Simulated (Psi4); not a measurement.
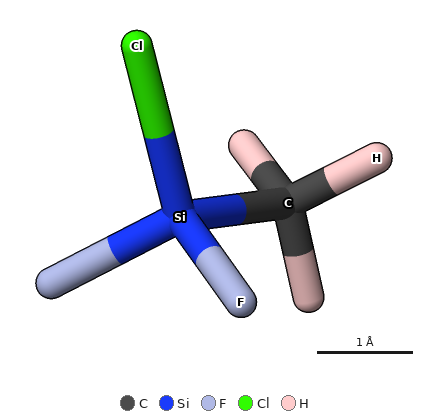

*The structure as given in the input (stick view, seen at a tilt).*

## Run report: CH3ClF2Si (charge −1), single-point calculation

CH3ClF2Si, charge −1, multiplicity 2, computed with CAM-B3LYP/def2-SVP, UKS (Psi4 1.11).

The geometry is that of the parent species in another charge or spin state. The geometry comes from this level: PBE0-D4/def2-TZVP.

Input (ch3clf2si.inp)
```
memory 1600 MB

molecule {
  -1 2
  C     -1.52784357    -0.56502811     0.96791772
  Si     1.30504486     0.28610454    -0.82996771
  F      3.75488581    -0.89251765     0.41403899
  F      1.16444924    -0.78537018    -3.61731375
  Cl     1.81999523     4.07897384    -1.05994738
  H     -1.73306783    -2.61802657     1.03897142
  H     -1.39877528     0.15193398     2.89770604
  H     -3.21026674     0.23583782     0.08333692
  units au
  symmetry c1
}

set basis def2-SVP
set reference uks
set puream true
set scf_type df
set dft_radial_points 99
set dft_spherical_points 590
set df_basis_scf cc-pvdz-jkfit
set maxiter 100

energy('cam-b3lyp')
```

Launch command:
```bash
psi4 -n 1 ch3clf2si.inp ch3clf2si.out
```

What the program printed
```
Psi4 1.11 release

   => Loading Basis Set <=

    Name: DEF2-SVP
    Role: ORBITAL
    Keyword: BASIS

         ---------------------------------------------------------
                                   SCF
                              UKS Reference
                        1 Threads,   1525 MiB Core
         ---------------------------------------------------------

  ==> Geometry <==

    Molecular point group: c1
    Full point group: C1

    Geometry (in Bohr), charge = -1, multiplicity = 2:

       Center              X                  Y                   Z               Mass
    ------------   -----------------  -----------------  -----------------  -----------------
         C           -2.984200188399    -1.511306073012     1.877457204389    12.000000000000
         SI          -0.151311758399    -0.660173423012     0.079571774389    27.976926534650
         F            2.298529191601    -1.838795613012     1.323578474389    18.998403162730
         F           -0.291907378399    -1.731648143012    -2.707774265611    18.998403162730
         CL           0.363638611601     3.132695876988    -0.150407895611    34.968852682000
         H           -3.189424448399    -3.564304533012     1.948510904389     1.007825032230
         H           -2.855131898399    -0.794343983012     3.807245524389     1.007825032230
         H           -4.666623358399    -0.710440143012     0.992876404389     1.007825032230

  Running in c1 symmetry.

  Rotational constants: A =      0.12511  B =      0.08022  C =      0.07680 [cm^-1]
  Rotational constants: A =   3750.73729  B =   2404.86574  C =   2302.36457 [MHz]
  Nuclear repulsion =  314.840916823137604

  Charge       = -1
  Multiplicity = 2
  Electrons    = 59
  Nalpha       = 30
  Nbeta        = 29

  ==> Algorithm <==

  SCF Algorithm Type is DF.
  DIIS enabled.
  MOM disabled.
  Fractional occupation disabled.
  Guess Type is SAD.
  Energy threshold   = 1.00e-06
  Density threshold  = 1.00e-06
  Integral threshold = 1.00e-12

  ==> Primary Basis <==

  Basis Set: DEF2-SVP
    Blend: DEF2-SVP
    Number of shells: 43
    Number of basis functions: 93
    Number of Cartesian functions: 98
    Spherical Harmonics?: true
    Max angular momentum: 2

  ==> DFT Potential <==

   => LibXC <=

    Version 7.1.2

   => Composite Functional: CAM-B3LYP <=

    CAM-B3LYP Hyb-GGA Exchange-Correlation Functional

    Deriv               =              1
    GGA                 =           TRUE
    Meta                =          FALSE

    Exchange Hybrid     =           TRUE
    MP2 Hybrid          =          FALSE

   => Exchange Functionals <=

    0.3500         Becke 88 [omega = 0.3300]
    0.4600   Short-range recipe for B88 functional - erf [omega = 0.3300]

   => Exact (HF) Exchange <=

    0.4600            HF,LR [omega = 0.3300]
    0.1900               HF

   => Correlation Functionals <=

    0.1900   Vosko, Wilk & Nusair (VWN5)
    0.8100   Lee, Yang & Parr

   => LibXC Density Thresholds  <==

    XC_HYB_GGA_XC_CAM_B3LYP:  1.00E-14

   => Molecular Quadrature <=

    Radial Scheme          =       TREUTLER
    Pruning Scheme         =           NONE
    Nuclear Scheme         =       TREUTLER

    Blocking Scheme        =         OCTREE
    BS radius alpha        =              1
    Pruning alpha          =              1
    Radial Points          =             99
    Spherical Points       =            590
    Total Points           =         441310
    Total Blocks           =           3186
    Max Points             =            256
    Max Functions          =             90
    Weights Tolerance      =       1.00E-15

   => Loading Basis Set <=

    Name: CC-PVDZ-JKFIT
    Role: JKFIT
    Keyword: DF_BASIS_SCF

  ==> Integral Setup <==

  DFHelper Memory: AOs need 0.099 GiB; user supplied 0.282 GiB.
  SCF_SUBTYPE=INCORE selected. In-core MEM_DF algorithm will be used.
  Using in-core AOs.

  ==> MemDFJK: Density-Fitted J/K Matrices <==

    J tasked:                   Yes
    K tasked:                   Yes
    wK tasked:                  Yes
    Omega:                3.300E-01
    Memory [MiB]:               288
    Algorithm:                 Core
    Schwarz Cutoff:           1E-12
    Mask sparsity (%):       1.8268
    Fitting Condition:        1E-10

   => Auxiliary Basis Set <=

  Basis Set: CC-PVDZ-JKFIT
    Blend: CC-PVDZ-JKFIT
    Number of shells: 171
    Number of basis functions: 503
    Number of Cartesian functions: 578
    Spherical Harmonics?: true
    Max angular momentum: 3

  Cached 100.0% of DFT collocation blocks in 0.836 [GiB].

  Minimum eigenvalue in the overlap matrix is 1.0801313603E-02.
  Reciprocal condition number of the overlap matrix is 2.0685752662E-03.
    Using symmetric orthogonalization.

  ==> Pre-Iterations <==

  SCF Guess: Superposition of Atomic Densities via on-the-fly atomic UHF (no occupation information).

   -------------------------
    Irrep   Nso     Nmo
   -------------------------
     A         93      93
   -------------------------
    Total      93      93
   -------------------------

  ==> Iterations <==

                           Total Energy        Delta E     RMS |[F,P]|

   @DF-UKS iter SAD:  -988.50017581683153   -9.88500e+02   0.00000e+00
   @DF-UKS iter   1:  -988.58611554797631   -8.59397e-02   8.61881e-03 DIIS/ADIIS
   @DF-UKS iter   2:  -988.63292514024408   -4.68096e-02   8.56134e-03 DIIS/ADIIS
   @DF-UKS iter   3:  -988.88972025113105   -2.56795e-01   8.37176e-04 DIIS/ADIIS
   @DF-UKS iter   4:  -988.89304188267226   -3.32163e-03   3.62209e-04 DIIS/ADIIS
   @DF-UKS iter   5:  -988.89436467044629   -1.32279e-03   1.39052e-04 DIIS/ADIIS
   @DF-UKS iter   6:  -988.89494721378981   -5.82543e-04   9.45732e-05 DIIS
   @DF-UKS iter   7:  -988.89526011285000   -3.12899e-04   2.94287e-05 DIIS
   @DF-UKS iter   8:  -988.89532053921675   -6.04264e-05   9.85242e-06 DIIS
   @DF-UKS iter   9:  -988.89532531561792   -4.77640e-06   4.76714e-06 DIIS
   @DF-UKS iter  10:  -988.89532671175732   -1.39614e-06   2.10760e-06 DIIS
   @DF-UKS iter  11:  -988.89532704162434   -3.29867e-07   1.13079e-06 DIIS
   @DF-UKS iter  12:  -988.89532715695884   -1.15335e-07   6.73963e-07 DIIS
  Energy and wave function converged.

  ==> Post-Iterations <==

   Electrons on quadrature grid:
      Nalpha   =   29.9999977193 ; deviation = -2.281e-06
      Nbeta    =   29.0000009065 ; deviation = 9.065e-07
      Ntotal   =   58.9999986258 ; deviation = -1.374e-06

   @Spin Contamination Metric:   7.604570868E-04
   @S^2 Expected:                7.500000000E-01
   @S^2 Observed:                7.507604571E-01
   @S   Expected:                5.000000000E-01
   @S   Observed:                5.000000000E-01

    Orbital Energies [Eh]
    ---------------------

    Alpha Occupied:

       1A   -101.392793     2A    -66.094178     3A    -24.578253
       4A    -24.578193     5A    -10.039147     6A     -9.351377
       7A     -7.118152     8A     -7.112644     9A     -7.112530
      10A     -5.253704    11A     -3.617730    12A     -3.617629
      13A     -3.613170    14A     -1.088190    15A     -1.066743
      16A     -0.742101    17A     -0.590933    18A     -0.454068
      19A     -0.393534    20A     -0.372410    21A     -0.361198
      22A     -0.329583    23A     -0.317356    24A     -0.309086
      25A     -0.279667    26A     -0.275782    27A     -0.235150
      28A     -0.227255    29A     -0.209037    30A      0.144010

    Alpha Virtual:

      31A      0.299046    32A      0.304796    33A      0.314848
      34A      0.333994    35A      0.336232    36A      0.408221
      37A      0.416784    38A      0.588351    39A      0.633474
      40A      0.648934    41A      0.662352    42A      0.674412
      43A      0.731205    44A      0.780745    45A      0.824891
      46A      0.835139    47A      0.873666    48A      0.903665
      49A      0.910711    50A      0.918196    51A      0.987286
      52A      0.990015    53A      1.054996    54A      1.055855
      55A      1.091188    56A      1.104995    57A      1.157517
      58A      1.204772    59A      1.218871    60A      1.221783
      61A      1.433949    62A      1.447130    63A      1.452331
      64A      1.502727    65A      1.512137    66A      1.555298
      67A      1.580305    68A      1.626017    69A      1.740593
      70A      1.797085    71A      1.931557    72A      2.022367
      73A      2.023266    74A      2.030913    75A      2.126827
      76A      2.227300    77A      2.233439    78A      2.508490
      79A      2.705891    80A      2.708933    81A      2.964703
      82A      3.175512    83A      3.177187    84A      3.291201
      85A      3.304201    86A      3.311165    87A      3.313687
      88A      3.321166    89A      3.411969    90A      3.438935
      91A      3.536134    92A      3.755441    93A      3.855426

    Beta Occupied:

       1A   -101.392145     2A    -66.093765     3A    -24.577125
       4A    -24.577066     5A    -10.032830     6A     -9.350580
       7A     -7.116865     8A     -7.112134     9A     -7.111979
      10A     -5.253016    11A     -3.617248    12A     -3.617142
      13A     -3.612766    14A     -1.085507    15A     -1.064093
      16A     -0.738602    17A     -0.582018    18A     -0.451480
      19A     -0.391423    20A     -0.370200    21A     -0.359314
      22A     -0.328607    23A     -0.315475    24A     -0.305948
      25A     -0.273943    26A     -0.270690    27A     -0.233022
      28A     -0.226022    29A     -0.204110

    Beta Virtual:

      30A      0.270337    31A      0.313836    32A      0.317182
      33A      0.323562    34A      0.353108    35A      0.357093
      36A      0.412902    37A      0.425535    38A      0.590669
      39A      0.637702    40A      0.651405    41A      0.664420
      42A      0.677929    43A      0.734473    44A      0.784834
      45A      0.827579    46A      0.837212    47A      0.877497
      48A      0.911345    49A      0.916779    50A      0.923356
      51A      0.989556    52A      0.991985    53A      1.058016
      54A      1.059848    55A      1.094384    56A      1.106861
      57A      1.160226    58A      1.209633    59A      1.219693
      60A      1.223516    61A      1.435655    62A      1.448842
      63A      1.454096    64A      1.504894    65A      1.514775
      66A      1.557932    67A      1.582609    68A      1.627714
      69A      1.742086    70A      1.799685    71A      1.933434
      72A      2.025505    73A      2.026459    74A      2.032707
      75A      2.129737    76A      2.234024    77A      2.240058
      78A      2.515269    79A      2.712764    80A      2.715873
      81A      2.971793    82A      3.182271    83A      3.184134
      84A      3.292086    85A      3.304641    86A      3.311664
      87A      3.314244    88A      3.321607    89A      3.413141
      90A      3.440275    91A      3.537570    92A      3.756999
      93A      3.856920

    Final Occupation by Irrep:
              A
    DOCC [    29 ]
    SOCC [     1 ]
    NA   [    30 ]
    NB   [    29 ]

  @DF-UKS Final Energy:  -988.89532715695884

   => Energetics <=

    Nuclear Repulsion Energy =            314.8409168231376043
    One-Electron Energy =               -2006.1556895250607795
    Two-Electron Energy =                 760.5061520721448005
    DFT Exchange-Correlation Energy =     -58.0867065271804961
    Empirical Dispersion Energy =           0.0000000000000000
    VV10 Nonlocal Energy =                  0.0000000000000000
    Total Energy =                       -988.8953271569588424

  UHF NO Occupations:
  HONO-2 :   28  A 1.9999076
  HONO-1 :   29  A 1.9998790
  HONO-0 :   30  A 1.0000000
  LUNO+0 :   31  A 0.0001210
  LUNO+1 :   32  A 0.0000924
  LUNO+2 :   33  A 0.0000902
  LUNO+3 :   34  A 0.0000276

Computation Completed

Properties will be evaluated at   0.000000,   0.000000,   0.000000 [a0]

Properties computed using the SCF density matrix

 Multipole Moments:

 ------------------------------------------------------------------------------------
     Multipole            Electronic (a.u.)      Nuclear  (a.u.)        Total (a.u.)
 ------------------------------------------------------------------------------------

 L = 1.  Multiply by 2.5417464519 to convert [e a0] to [Debye]
 Dipole X            :          7.8466078           -6.4932927            1.3533151
 Dipole Y            :          3.1803407           -2.2575169            0.9228238
 Dipole Z            :         -4.9581549            4.1126846           -0.8454704
 Magnitude           :                                                    1.8433354

 ------------------------------------------------------------------------------------

	total time  =         25 seconds =       0.42 minutes

    Psi4 run time: 0:00:24.89
```

Summary

```csv
quantity,value
outcome,converged
total energy,−988.895327 hartree
basis functions,93
⟨S²⟩,0.751
hardware,"1 thread of Intel Xeon @ 2.90GHz (Ice Lake), 16 GiB of memory available, shared host"
wall time,26 s
peak memory,1.2 GiB
```

Notes

Further notes kept with the run: unbound anion.
